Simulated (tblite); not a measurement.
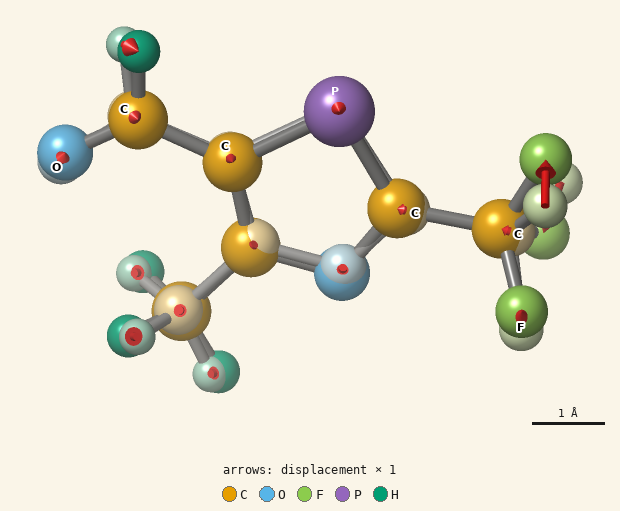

A relaxation of C6H4F3O2P. The starting structure is drawn faded, the final one solid; red arrows show the displacements, at their true length. The two geometries are superimposed by the best rigid fit.

A ball-and-stick model, seen at a tilt.

Level of theory: GFN2-xTB geometry optimisation, gas phase (tblite). 

> Atoms of which element are displaced furthest, and by how much?

Fluorine: up to 0.83 Å, against 0.36 Å for hydrogen.

> What happened in the run?

The energy falls by 100.0 kJ/mol in 92 geometry steps. An F atom moves most after the best rigid fit: 0.83 Å. By element the largest moves are F 0.83 Å, H 0.36 Å, P 0.21 Å, O 0.20 Å, C 0.19 Å. Among the contacts that change: C–P 1.799 → 1.711 Å, C–O 1.272 → 1.354 Å, C–O 1.259 → 1.205 Å, C–F 1.388 → 1.343 Å. Among the angles between lasting bonds that change: O–C–P 105.4° → 116.5°, C–O–C 120.8° → 111.5°, O–C–C 124.6° → 117.0°. Among other motions, torsion angles change about C–C by about 40°. The run took 2.4 s on 1 thread of Intel(R) Xeon(R) Processor @ 2.50GHz (shared host).
